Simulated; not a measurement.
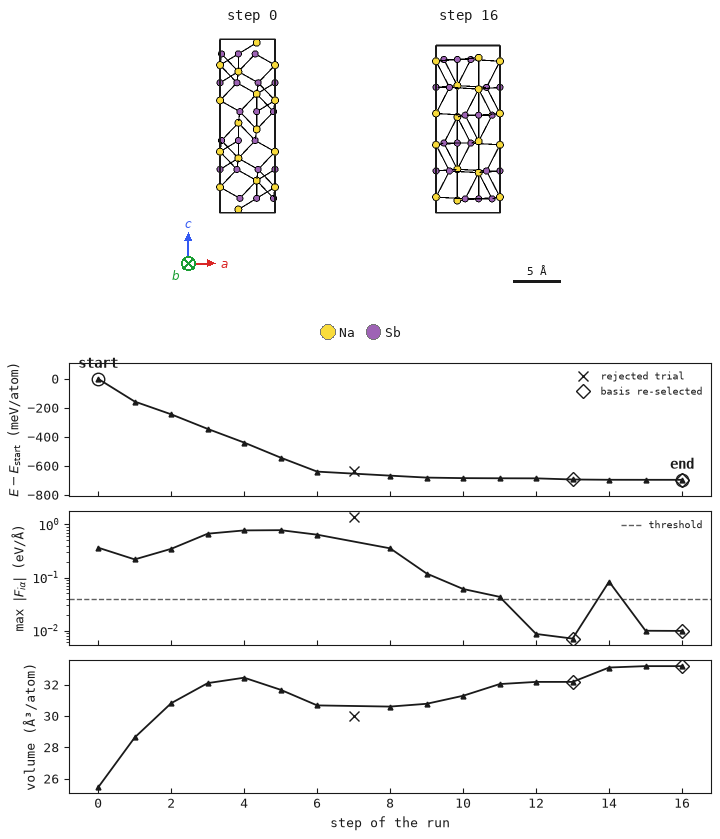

First and last geometry of a relaxation of solid Na$_{2}$Sb$_{3}$ (built on the corundum_167 type) (coarse preliminary run), with the history of the run. Style: ball-and-stick. Shown: the conventional cell (3 times the calculation's cell), along the b axis. Lengths and directions refer to the drawn axes.

Case: corundum type (R-3c, No. 167).

These are results of DFT PBE, scalar-relativistic, plane waves, PAW, not measurements.

Input
```yaml
crystal:
  lattice:
    - [3.4306076658, 1.9806622593, 6.2442211282]
    - [-3.4306076658, 1.9806622593, 6.2442211282]
    - [0.0, -3.9613245188, 6.2442211282]
  atoms:
    - { symbol: Na, position: [0.85218, 0.85218, 0.85218] }
    - { symbol: Na, position: [0.64782, 0.64782, 0.64782] }
    - { symbol: Na, position: [0.14782, 0.14782, 0.14782] }
    - { symbol: Na, position: [0.35218, 0.35218, 0.35218] }
    - { symbol: Sb, position: [0.05625, 0.44375, 0.75] }
    - { symbol: Sb, position: [0.75, 0.05625, 0.44375] }
    - { symbol: Sb, position: [0.44375, 0.75, 0.05625] }
    - { symbol: Sb, position: [0.94375, 0.55625, 0.25] }
    - { symbol: Sb, position: [0.25, 0.94375, 0.55625] }
    - { symbol: Sb, position: [0.55625, 0.25, 0.94375] }
basis:
  ecutwfc: 420
kpoints:
  mp_grid: { grid: [3, 3, 3] }
hamiltonian:
  xc: pbe
scf:
  occupations: { method: gaussian, width: 0.1 }
  lower_state_search: "off"
output:
  forces: true
  stress: true
  eigenvalues: true
relax:
  adjacent_minimum: "off"
  f_tol: 0.04
  max_steps: 70
  cell: { stress_tol: 0.4 }
```

Launched with:
```bash
dft run input.yaml --threads 1 --pin off --max-ram 2560MiB --backend cpu --events-out ev --progress --plain --runs-dir out
```

Question: Did the run converge, and what did it change?

Answer: It converged. Over 13 accepted moves (16 points after the start) the energy falls by 696 meV per atom. Largest force component: 0.36 eV/Å at the start, 0.0099 eV/Å at the end. Pressure: 10.23 GPa at the start and 0.03 GPa at the end. The line search rejected the trial step at point 7 of the run, counted from 0. At 2 points the geometry stayed and the basis and grid were re-selected for the new cell (energy shift of 7.9 meV per atom at most each time). The largest moves relative to the cell, 0.98 Å, are those of Na1, Na2, Na3 and Na4. Na1 goes along +c. By element the largest moves are Na 0.98 Å, Sb 0.76 Å. The volume changes by +30.4 %, with a = b 6.861 → 7.975 Å (+16.2 %), c 18.733 → 18.072 Å (−3.5 %). Some distances before and after: Na1–Na3 5.538 → 3.388 Å, Sb5–Sb6 3.639 → 2.906 Å, Na1–Sb10 2.674 → 3.267 Å, Na1–Sb5 2.842 → 3.285 Å. New near contacts form: Na1–Na3 (5.54 → 3.39 Å), Na2–Na4 (5.54 → 3.39 Å). Among the angles between lasting bonds that change: Sb5–Na3–Sb9 164.2° → 122.8°, Na3–Sb10–Na4 84.7° → 118.6°, Na1–Sb10–Na2 120.4° → 90.0°. The space group stays R-3c (No. 167). The run took 5.8 min on 1 thread of Arm Neoverse N1, with other jobs on the host, peak memory 0.59 GiB.

| step | E − E(0), meV/atom | largest force component, eV/Å | pressure, GPa | volume, Å³/atom | note |
| --- | --- | --- | --- | --- | --- |
| 0 | 0.00 | 0.3644 | 10.23 | 25.457 |  |
| 1 | -156.36 | 0.2193 | 4.17 | 28.633 |  |
| 2 | -244.44 | 0.3470 | 1.33 | 30.820 |  |
| 3 | -344.85 | 0.6692 | -0.52 | 32.100 |  |
| 4 | -439.16 | 0.7716 | -1.84 | 32.446 |  |
| 5 | -542.92 | 0.7797 | -1.74 | 31.675 |  |
| 6 | -639.27 | 0.6409 | -0.21 | 30.679 |  |
| 7 | -636.21 | 1.3533 | 3.33 | 29.993 | rejected |
| 8 | -667.07 | 0.3544 | 0.13 | 30.604 |  |
| 9 | -680.50 | 0.1189 | 0.54 | 30.781 |  |
| 10 | -684.18 | 0.0608 | 0.16 | 31.293 |  |
| 11 | -685.24 | 0.0432 | -0.13 | 32.039 |  |
| 12 | -685.70 | 0.0086 | 0.01 | 32.178 |  |
| 13 | -693.57 | 0.0071 | 0.52 | 32.178 | same geometry, new basis |
| 14 | -695.55 | 0.0836 | -0.09 | 33.095 |  |
| 15 | -695.79 | 0.0099 | 0.04 | 33.184 |  |
| 16 | -695.90 | 0.0099 | 0.03 | 33.184 | same geometry, new basis |
